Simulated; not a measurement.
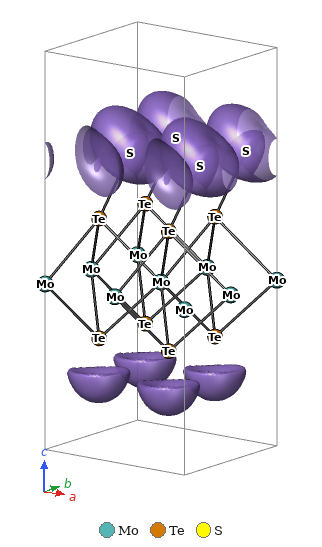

Te$_{2}$MoS (slab). Isosurface of the ELF at 0.75 (purple), seen slightly off an axis. Core shells and regions of very low density are left out. Sticks mark near contacts.

PAW files of the earlier set (soft_1); the program warned that a starting moment wasn't kept; spin-polarised, but the moments vanished.

Theory: DFT PBE+D3(BJ), scalar-relativistic, plane waves, PAW.

In a PAW calculation such maps are meaningful between the atoms, not at the nuclei.

### Describe the localisation domains.

The ELF exceeds this value in one ring or bowl of non-bonding electrons around S and one lobe on Te, pointing away from the bonds (lone pairs), counted in one cell of 4 atoms. Counts are for one cell; the picture repeats the cell along the surface.

Values along the shortest contacts:
Te–S (2.28 Å): the ELF peaks at about 0.70 between the atoms. Te–Mo (2.72 Å): the ELF is about 0.50 at the midpoint.

The PBE+D3(BJ) relaxation behind this (4 atoms in its input) needed 2 min on 2 threads of Arm Neoverse N1, with a peak memory of 0.6 GiB. The host was shared, and the program was a development build.
